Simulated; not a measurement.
# Hybrid functionals on random alloy of the polar orthorhombic (Pca2_1) HfO2 with Si on Hf sites line, x = 0.0312 (96 atoms), part 2 of 3

What does exact exchange change in random alloy of the polar orthorhombic (Pca2_1) HfO2 with Si on Hf sites line, x = 0.0312 (96 atoms)?

Kohn-Sham DFT, PBE, PAW (set soft_2), plane waves.

The cell: 31 Hf, 64 O and 1 Si. The host structure and its lattice constant were typed by rule, without a check against the phase diagram. Only the Γ point is sampled, in a cell whose shortest periodic width is 10 Å. No spin–orbit coupling is included.

So far. Step 2 (Plane-wave single point): The r.m.s. force component of 0.57 eV/Å and the pressure of 4.0 GPa set the scale for the differences below.

### Step 3. Functional HSE06

HSE06 mixes in a quarter of exact exchange at short range, which counters self-interaction, at a higher cost.

This step: Kohn-Sham DFT, HSE06, PAW (set soft_2), plane waves.

input.yaml reads:

```yaml
crystal:
  lattice:
    - [10.51713, 0.0, 0.0]
    - [0.0, 10.07808, 0.0]
    - [0.0, 0.0, 10.13795]
  atoms:
    [... the 96 atom lines of step 2 ...]
kpoints:
  mp_grid: { grid: [1, 1, 1] }
hamiltonian:
  xc: hse06
scf:
  occupations: { method: gaussian, width: 0.05 }
output:
  forces: true
  stress: true
  populations: true
  dos:
    method: { smearing: { sigma: 0.08 } }
    de: 0.1
    projected: { site_lists: { Hf: [Hf], O: [O], Si: [Si] } }
  eigenvalues: true
```

Launch:

```sh
dft run input.yaml --threads 4 --pin off --max-ram 8192MiB --backend cpu --events-out ev --progress --plain --runs-dir out
```

Log:

```text
Warning: output.stress: scf.convergence.dr2_threshold = 1e-7 eV (the SCF's general default) is looser than the 1.6e-9 eV advised for a printed stress (1e-10 eV for each atom of the cell: 96, of which 16 are counted). What an SCF threshold leaves in a stress goes as its square root, and in the free energy as the threshold itself, and one threshold admits the most on a small cell: [...]
Warning: output.stress: scf.exx.energy_threshold = 1e-6 eV is looser than the 1.6e-7 eV advised for a stress under a hybrid functional (1e-8 eV for each atom of the cell: 96, of which 16 are counted). Every SCF of the exchange loop can meet its threshold on dr2 while the loop round them stops early: [...]
exact exchange: scf.exx.singularity resolves to wigner_seitz, which cuts the screened interaction at the faces of the exchange supercell's Wigner-Seitz cell, so that each pair interacts once, at the shortest of its separations (the periodic images that this leaves out come, [...]
[...]
Crystal: 96 atoms, lattice volume = 1074.546 Å³
Basis set: ecut = 420 eV, 20999 PW (Γ), exchange–correlation on 144×144×144 points (8 copies of the dense FFT grid, shifted against one another)
Bands: 717, of which v1, the nominal top of the filled ones, is band 597 counted from 1 (596 counted from 0)
Symmetry: 1 space group operations
[...]
k-points: 1
[...]
SCF iter   1: F=—  HF=-524477.467692 eV  |F-HF|=—  |Δ(HF+E_count)|=         —  Δρ=4.53e-3  dr2=3.68e-1  ethr=1.77e-3  ⟨swp⟩=6.0  Hψ=2840  notcnv=0
[...]
SCF iter   3: F=—  HF=-524477.419010 eV  |F-HF|=—  |Δ(HF+E_count)|=   7.24e-2  Δρ=1.50e-3  dr2=1.11e-2  ethr=7.78e-7  ⟨swp⟩=5.0  Hψ=3885  notcnv=0  defer=3
eigensolver tolerance schedule calibrated: the retry pair's looser diagonalisation under-reported the residual by θ = 0.16 (0.10/decade); ethr = c·dr2/N_el runs at the constant in force after the calibration composes with the one it found (an armed cap, an earlier calibration), c = 9.3e-2
SCF iter   4: F=—  HF=-524477.422103 eV  |F-HF|=—  |Δ(HF+E_count)|=   3.09e-3  Δρ=7.03e-4  dr2=3.85e-3  ethr=7.78e-7  ⟨swp⟩=6.0  Hψ=1544  notcnv=0  defer=1
SCF iter   5: F=-524477.422371 eV  HF=-524477.422523 eV  |F-HF|=1.52e-4  |Δ(HF+E_count)|=   4.20e-4  Δρ=2.28e-4  dr2=4.34e-4  ethr=3.01e-7  ⟨swp⟩=6.0  Hψ=1537  notcnv=0  defer=1
SCF 1 stopped early in 5 iterations: F = -524477.422371 eV  dr2 = 4.34e-4
[...]
Exchange kernel: α = 0.2500, screened, ω = 0.2079 Å⁻¹, Wigner–Seitz truncation, v(0) = 916.9897 eV·Å³, q-mesh 1×1×1, nearest image of the exchange supercell L = 10.08 Å, pair-density grid 54×50×50, without the augmentation charges, whose exchange is taken in its separable form (sized by the pseudopotential files, [...]
Frozen-core exchange: fock
SCF iter   1: F=—  HF=-524484.047874 eV  |F-HF|=—  |Δ(HF+E_count)|=         —  Δρ=1.12e-2  dr2=1.49e0  ethr=3.63e-7  ⟨swp⟩=7.0  Hψ=3825  notcnv=0
[...]
SCF iter   7: F=—  HF=-524482.833063 eV  |F-HF|=—  |Δ(HF+E_count)|=   6.83e-3  Δρ=2.28e-4  dr2=6.47e-4  ethr=1.56e-8  ⟨swp⟩=5.0  Hψ=2663  notcnv=0
SCF iter   8: F=-524482.832838 eV  HF=-524482.832861 eV  |F-HF|=2.25e-5  |Δ(HF+E_count)|=   2.02e-4  Δρ=3.96e-5  dr2=3.61e-5  ethr=1.56e-8  ⟨swp⟩=4.0  Hψ=1732  notcnv=0
SCF 2 stopped early in 8 iterations: F = -524482.832838 eV  dr2 = 3.61e-5
  Residual-converged pass: ⟨swp⟩=4.0  Hψ=2089  notcnv=0  max |occ|·‖R‖ = 4.8e-6 eV (tolerance 6.7e-6 eV)  dr2=3.66e-5  dr2_onsite=1.71e-6  max |Δocc| = 0.0e0
[...]
hybrid outer 1: dexx = +6.106e-1 eV, tail = 1.57e-2 eV
[...]
Frozen-core exchange: fock
SCF iter   1: F=—  HF=-524482.803657 eV  |F-HF|=—  |Δ(HF+E_count)|=         —  Δρ=1.35e-4  dr2=1.12e-4  ethr=6.57e-6  ⟨swp⟩=9.0  Hψ=1469  notcnv=0
[...]
SCF iter   8: F=—  HF=-524482.803809 eV  |F-HF|=—  |Δ(HF+E_count)|=   1.70e-7  Δρ=1.44e-6  dr2=2.09e-8  ethr=1.01e-11 (applied; sched 1.00e-12)  ⟨swp⟩=4.0  Hψ=1508  notcnv=0
SCF iter   9: F=-524482.803809 eV  HF=-524482.803809 eV  |F-HF|=3.49e-10  |Δ(HF+E_count)|=   6.87e-9  Δρ=3.80e-7  dr2=8.79e-10  ethr=7.99e-12 (applied; sched 1.00e-12)  ⟨swp⟩=7.0  Hψ=1320  notcnv=0
SCF 3 converged in 9 iterations: F = -524482.803809 eV  dr2 = 8.79e-10
[...]
hybrid outer 2: dexx = +6.760e-5 eV, tail = 1.81e-6 eV, Δε = 9.18e-3 eV (about 2.42e-4 eV left of the loop's levels), ΔF = 9.00e-3 eV/Å (tail 1.80e-3)
[...]
Frozen-core exchange: fock
SCF iter   1: F=—  HF=-524482.803802 eV  |F-HF|=—  |Δ(HF+E_count)|=         —  Δρ=3.85e-6  dr2=1.26e-7  ethr=7.59e-10  ⟨swp⟩=20.0  Hψ=2143  notcnv=3
[...]
SCF iter   3: F=-524482.803802 eV  HF=-524482.803802 eV  |F-HF|=3.73e-9  |Δ(HF+E_count)|=   4.53e-8  Δρ=5.84e-7  dr2=3.45e-9  ethr=8.57e-12 (applied; sched 1.00e-12)  ⟨swp⟩=3.0  Hψ=1371  notcnv=0
SCF 4 converged in 3 iterations: F = -524482.803802 eV  dr2 = 3.45e-9
[...]
hybrid SCF converged: 3 outer / 20 inner (+5 warm-up), last move |dexx| = 5.03e-8 eV, tail = 1.54e-8 eV
Stability not checked: this state was not tested for a lower state beside it, because the functional holds exact exchange (a hybrid, or Hartree-Fock), whose exchange loop this test does not read (fock_operator; see scf.lower_state_search)
Free energy (F): -524482.803802 eV
Frozen-core exchange: fock
[...]
Internal energy: -524482.803802 eV  (E = F + TS)
E sigma→0 (E₀):  -524482.803802 eV
Fermi energy:    15.589236 eV
[...]
Σ components = -524482.803802   (vs F -524482.803802, Δ=0.00e0)
--- Forces (eV/Å), atoms counted from 1 ---
  atom   1  Hf    -0.90893992     0.54724078     0.06657559
  atom   2  Hf     0.46945733    -0.83693804     1.58267518
  atom   3  Hf    -0.34511316     0.60756686    -0.82557108
  atom   4  Hf     0.38588463    -0.25976374     1.62699570
[...]
atom  96  O      0.16170511     0.09195918    -0.11802432
  max |Σ_I F_I| component: 1.56e-4 eV/Å
--- Stress (GPa, compression-positive) ---
       -2.175427       0.163797      -0.049118
        0.163797      -2.265722       0.688224
       -0.049118       0.688224      -1.459426
  P = ⅓ Tr σ = -1.9669 GPa (-19.669 kbar)
--- Band table (eV) ---
[...]
--- Löwdin populations: 96 sites ---
  site symbol       q [e]
     0     Hf     24.4182
     1     Hf     24.4259
     2     Hf     24.4202
[...]
95      O      6.7420
  spilling = 0.002900 (of n_electrons = 1194.000000)
```

Wall time 15 min (4 threads of Arm Neoverse V1, shared host); peak memory 5.7 GiB.

The program notes that the exchange threshold is loose for the stress and the SCF threshold is loose for the stress.

Forces differ from the reference by 68 meV/Å r.m.s., 12 % of their size; the pressure by -6.0 GPa and the gap by +1.5 eV. It took 15 min and 25 cycles; the reference's time can't be set against it, since the two runs asked for unlike analyses.

Read from the output:

| Quantity | Value |
| --- | --- |
| free energy | -524482.8038 eV |
| free energy per atom | -5463.3625 eV/atom |
| SCF cycles | 25 |
| pressure | -1.967 GPa |
| r.m.s. force component | 0.6055 eV/Å |
| longest force | 3.481 eV/Å |
| Fermi energy | 15.59 eV |
| gap (highest filled to lowest empty level) | 4.055 eV |
| spilling of the projection | 0.0029 |

Length of the force by element and coordination:

```csv
element,coordination,atoms,mean length of the force (eV/Å),spread,least,most
Hf,all,31,1.07,0.448,0.298,1.85
O,all,64,0.741,0.611,0.105,3.48
O,3,34,0.750,0.637,0.105,3.48
O,4,30,0.730,0.580,0.220,2.99
Si,all,1,2.24,0,2.24,2.24
```

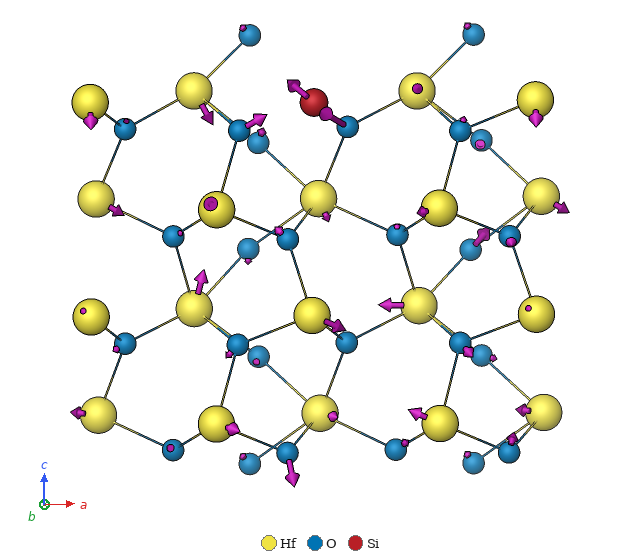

Forces as arrows; the longest in the cell is 3.48 eV/Å. Drawn is a slice 4 Å thick, seen along the normal of the ac plane.

Löwdin charges by element and coordination (they lack the spilled electrons, 0.036 e an atom on average):

```csv
element,coordination,atoms,mean charge (e),spread,least,most
Hf,all,31,1.58,0.0084,1.56,1.60
O,all,64,-0.734,0.009,-0.755,-0.708
O,3,34,-0.734,0.0091,-0.755,-0.720
O,4,30,-0.735,0.0088,-0.748,-0.708
Si,all,1,1.48,0,1.48,1.48
```

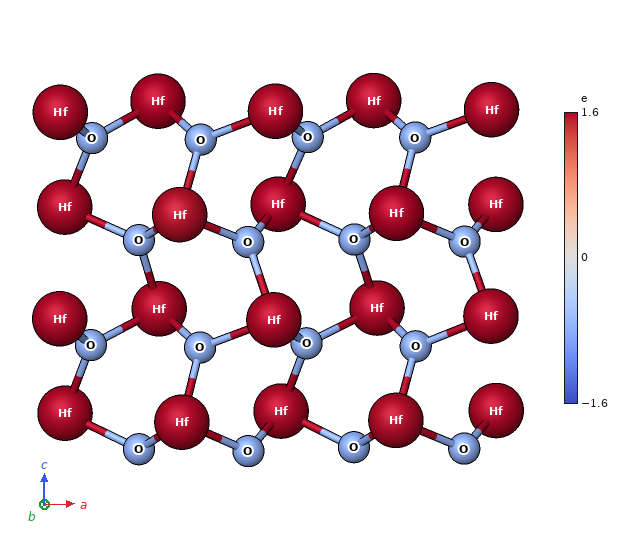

Atoms coloured by Löwdin charge. Drawn is a slice 4 Å thick, seen along the normal of the ac plane.

Density of states as counts of states in windows of 1 eV (from the Fermi level), total and the larger projections:

```
from (eV)  to (eV)  total   O p  Hf d   Hf f
      -18      -16    0.0   0.0   0.0    0.0
      -16      -15  241.9   0.6   0.1  240.8
      -15      -14  192.1   0.4   0.1  191.0
      -14      -10    0.0   0.0   0.0    0.0
      -10       -9    2.0   1.1   0.2    0.0
       -9       -8    2.6   1.8   0.6    0.0
       -8       -7   33.1  23.7   6.8    0.1
       -7       -6   79.7  58.0  17.7    0.1
       -6       -5   58.2  46.3   7.8    0.2
       -5       -4   70.3  60.0   7.1    0.2
       -4       -3   79.0  70.3   6.0    0.2
       -3       -2   58.5  55.0   2.2    0.1
       -2       -1    0.6   0.5   0.0    0.0
       -1        1    0.0   0.0   0.0    0.0
        1        2    0.7   0.2   0.1    0.0
        2        3    1.3   0.4   0.2    0.0
        3        4    3.7   0.3   3.2    0.0
        4        5   49.7   4.0  43.0    0.0
```

The curve was stored every 0.10 eV, coarse against its broadening of 0.08 eV, so these counts are rough.

Between -26 and -18 eV lie 128 more states.

The stored curve holds about 946 of the 1194 electrons; the rest, give or take the few that broadening carries across the Fermi level, lie in deeper levels below its range.

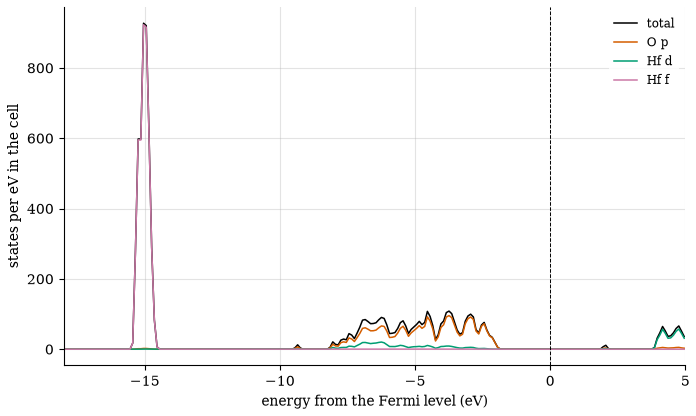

Total and projected density of states, with the broadening of the input.

The levels nearest the highest filled one (over half full), pooled over k-points and spins:

```
level less the highest filled one (eV)  occupation
                                -0.322           2
                                -0.221           2
                                -0.213           2
                                -0.136           2
                                -0.103           2
                                     0           2
                                  4.05           0
                                  5.99           0
                                  6.01           0
                                  6.06           0
                                  6.13           0
                                  6.15           0
```

### Step 4. Functional r2SCAN (500 eV)

The meta-GGA r2SCAN uses the kinetic energy density as well as the density and its gradient. Besides, the cutoff goes from 420 to 500 eV.

This step: Kohn-Sham DFT, r2SCAN, PAW (set soft_2), plane waves.

Changes to input.yaml since step 3:

```diff
@@ -10,3 +10,3 @@
 hamiltonian:
-  xc: hse06
+  xc: r2scan
 scf:
```

Log:

```text
[...]
Crystal: 96 atoms, lattice volume = 1074.546 Å³
Basis set: ecut = 500 eV, 27339 PW (Γ), exchange–correlation on 320×300×300 points (64 copies of the dense FFT grid, shifted against one another)
Bands: 717, of which v1, the nominal top of the filled ones, is band 597 counted from 1 (596 counted from 0)
Symmetry: 1 space group operations
[...]
k-points: 1
[...]
SCF iter   1: F=—  HF=-524939.454679 eV  |F-HF|=—  |Δ(HF+E_count)|=         —  Δρ=1.20e-2  dr2=1.58e0  dr2_τ=6.64e0  ethr=1.77e-3  ⟨swp⟩=5.0  Hψ=2160  notcnv=0  defer=89
[...]
SCF iter   9: F=—  HF=-524940.919234 eV  |F-HF|=—  |Δ(HF+E_count)|=   2.91e-7  Δρ=4.28e-6  dr2=1.64e-7  dr2_τ=2.52e-8  ethr=1.20e-10  ⟨swp⟩=2.0  Hψ=1198  notcnv=0  defer=116
SCF iter  10: F=-524940.919234 eV  HF=-524940.919234 eV  |F-HF|=3.92e-8  |Δ(HF+E_count)|=   1.48e-8  Δρ=2.10e-6  dr2=3.88e-8  dr2_τ=7.34e-9  ethr=8.38e-12  ⟨swp⟩=10.0  Hψ=3322  notcnv=0
SCF 1 converged in 10 iterations: F = -524940.919234 eV  dr2 = 3.88e-8
[...]
SCF converged after 10 iterations
Free energy (F): -524940.919234 eV
[...]
Internal energy: -524940.919234 eV  (E = F + TS)
E sigma→0 (E₀):  -524940.919234 eV
Fermi energy:    15.827261 eV
[...]
Σ components = -524940.919234   (vs F -524940.919234, Δ=0.00e0)
--- Forces (eV/Å), atoms counted from 1 ---
  atom   1  Hf    -0.92086635     0.55505875     0.02617101
  atom   2  Hf     0.48289934    -0.85405687     1.51401373
  atom   3  Hf    -0.36811812     0.56461163    -0.85194216
  atom   4  Hf     0.40833887    -0.22591053     1.55399699
[...]
atom  96  O      0.17732126     0.04368144    -0.09724251
  max |Σ_I F_I| component: 1.75e-4 eV/Å
--- Stress (GPa, compression-positive) ---
       -1.921858       0.161628      -0.033920
        0.161629      -2.193659       0.684037
       -0.033920       0.684037      -1.342474
  P = ⅓ Tr σ = -1.8193 GPa (-18.193 kbar)
--- Band table (eV) ---
[...]
--- Löwdin populations: 96 sites ---
  site symbol       q [e]
     0     Hf     24.4696
     1     Hf     24.4775
     2     Hf     24.4723
[...]
95      O      6.7211
  spilling = 0.002693 (of n_electrons = 1194.000000)
```

It took 82 s on 4 threads; peak memory 3.7 GiB.

Forces differ from the reference by 37 meV/Å r.m.s., 6.6 % of their size; the pressure by -5.8 GPa and the gap by +0.54 eV. It took 82 s and 10 cycles; the reference's time can't be set against it, since the two runs asked for unlike analyses.

### Step 5. Functional LDA

LDA has no gradient correction and tends to overbind.

This step: Kohn-Sham DFT, LDA, PAW (set soft_2), plane waves.

Changes to input.yaml since step 4:

```diff
@@ -10,3 +10,3 @@
 hamiltonian:
-  xc: r2scan
+  xc: lda
 scf:
```

Log:

```text
[...]
Crystal: 96 atoms, lattice volume = 1074.546 Å³
Basis set: ecut = 420 eV, 20999 PW (Γ)
Bands: 717, of which v1, the nominal top of the filled ones, is band 597 counted from 1 (596 counted from 0)
Symmetry: 1 space group operations
[...]
k-points: 1
[...]
SCF iter   1: F=—  HF=-516103.003748 eV  |F-HF|=—  |Δ(HF+E_count)|=         —  Δρ=1.99e-2  dr2=4.07e0  ethr=1.77e-3  ⟨swp⟩=5.0  Hψ=2151  notcnv=0  defer=79
[...]
SCF iter   9: F=—  HF=-516101.975141 eV  |F-HF|=—  |Δ(HF+E_count)|=   3.67e-8  Δρ=8.17e-6  dr2=6.17e-7  ethr=1.22e-10  ⟨swp⟩=2.0  Hψ=1173  notcnv=0  defer=116
SCF iter  10: F=-516101.975141 eV  HF=-516101.975141 eV  |F-HF|=8.32e-9  |Δ(HF+E_count)|=   1.13e-7  Δρ=1.95e-6  dr2=3.46e-8  ethr=8.38e-12  ⟨swp⟩=9.0  Hψ=3821  notcnv=0
SCF 1 converged in 10 iterations: F = -516101.975141 eV  dr2 = 3.46e-8
[...]
SCF converged after 10 iterations
Free energy (F): -516101.975141 eV
[...]
Internal energy: -516101.975141 eV  (E = F + TS)
E sigma→0 (E₀):  -516101.975141 eV
Fermi energy:    15.492432 eV
[...]
Σ components = -516101.975141   (vs F -516101.975141, Δ=0.00e0)
--- Forces (eV/Å), atoms counted from 1 ---
  atom   1  Hf    -0.77851906     0.53212390    -0.01176852
  atom   2  Hf     0.37796845    -0.80693440     1.37339442
  atom   3  Hf    -0.25997709     0.51575144    -0.80418999
  atom   4  Hf     0.31575642    -0.18973355     1.40606589
[...]
atom  96  O      0.19705943     0.11229252    -0.04439098
  max |Σ_I F_I| component: 1.86e-4 eV/Å
--- Stress (GPa, compression-positive) ---
      -10.046527       0.146914      -0.030795
        0.146914     -10.458285       0.637357
       -0.030795       0.637357      -9.520454
  P = ⅓ Tr σ = -10.0084 GPa (-100.084 kbar)
--- Band table (eV) ---
[...]
--- Löwdin populations: 96 sites ---
  site symbol       q [e]
     0     Hf     24.6222
     1     Hf     24.6304
     2     Hf     24.6248
[...]
95      O      6.6450
  spilling = 0.002650 (of n_electrons = 1194.000000)
```

Run time: 45 s. Hardware: 4 threads; peak memory 2 GiB; 2.9 min of CPU time.

Forces differ from the reference by 67 meV/Å r.m.s., 12 % of their size; the pressure by -14 GPa and the gap by -0.091 eV.

### Step 6. Functional PBEsol

PBEsol restores the gradient expansion of exchange for slowly varying densities and usually gives shorter bonds in solids than PBE.

This step: Kohn-Sham DFT, PBEsol, PAW (set soft_2), plane waves.

Changes to input.yaml since step 5:

```diff
@@ -10,3 +10,3 @@
 hamiltonian:
-  xc: lda
+  xc: pbesol
 scf:
```

Log:

```text
[...]
Crystal: 96 atoms, lattice volume = 1074.546 Å³
Basis set: ecut = 420 eV, 20999 PW (Γ), exchange–correlation on 144×144×144 points (8 copies of the dense FFT grid, shifted against one another)
Bands: 717, of which v1, the nominal top of the filled ones, is band 597 counted from 1 (596 counted from 0)
Symmetry: 1 space group operations
[...]
k-points: 1
[...]
SCF iter   1: F=—  HF=-520223.211698 eV  |F-HF|=—  |Δ(HF+E_count)|=         —  Δρ=1.79e-2  dr2=3.04e0  ethr=1.77e-3  ⟨swp⟩=5.0  Hψ=2150  notcnv=0  defer=79
[...]
SCF iter   9: F=—  HF=-520222.447518 eV  |F-HF|=—  |Δ(HF+E_count)|=   3.24e-7  Δρ=7.24e-6  dr2=4.76e-7  ethr=9.88e-11  ⟨swp⟩=2.0  Hψ=1191  notcnv=0  defer=116
SCF iter  10: F=-520222.447518 eV  HF=-520222.447518 eV  |F-HF|=2.04e-9  |Δ(HF+E_count)|=   5.38e-8  Δρ=2.00e-6  dr2=3.82e-8  ethr=8.38e-12  ⟨swp⟩=11.0  Hψ=3573  notcnv=0
SCF 1 converged in 10 iterations: F = -520222.447518 eV  dr2 = 3.82e-8
[...]
SCF converged after 10 iterations
Free energy (F): -520222.447518 eV
[...]
Internal energy: -520222.447518 eV  (E = F + TS)
E sigma→0 (E₀):  -520222.447518 eV
Fermi energy:    15.773305 eV
[...]
Σ components = -520222.447518   (vs F -520222.447518, Δ=0.00e0)
--- Forces (eV/Å), atoms counted from 1 ---
  atom   1  Hf    -0.83449864     0.54132020    -0.01037839
  atom   2  Hf     0.40457029    -0.85140034     1.39697104
  atom   3  Hf    -0.30901734     0.49601137    -0.83491200
  atom   4  Hf     0.35140457    -0.17782862     1.42462212
[...]
atom  96  O      0.16836426     0.05808459    -0.03932759
  max |Σ_I F_I| component: 3.55e-4 eV/Å
--- Stress (GPa, compression-positive) ---
       -3.751839       0.156472      -0.024107
        0.156472      -3.993278       0.660677
       -0.024107       0.660677      -3.252665
  P = ⅓ Tr σ = -3.6659 GPa (-36.659 kbar)
--- Band table (eV) ---
[...]
--- Löwdin populations: 96 sites ---
  site symbol       q [e]
     0     Hf     24.5979
     1     Hf     24.6059
     2     Hf     24.6005
[...]
95      O      6.6568
  spilling = 0.002671 (of n_electrons = 1194.000000)
```

Wall time 47 s (4 threads); peak memory 2.1 GiB.

Forces differ from the reference by 36 meV/Å r.m.s., 6.3 % of their size; the pressure by -7.7 GPa and the gap by -0.024 eV.

(Part 2 of 3 ends here.)

[Logs are printed without paths, hosts, clocks, repeated set-up lines and the standing remarks that a program may print on its own settings, such as how far it seeks lower states.]

[Hosts, paths, dates, database ids (printed as entryN), source tags and the programs' standing remarks are cut or masked in the printed files.]
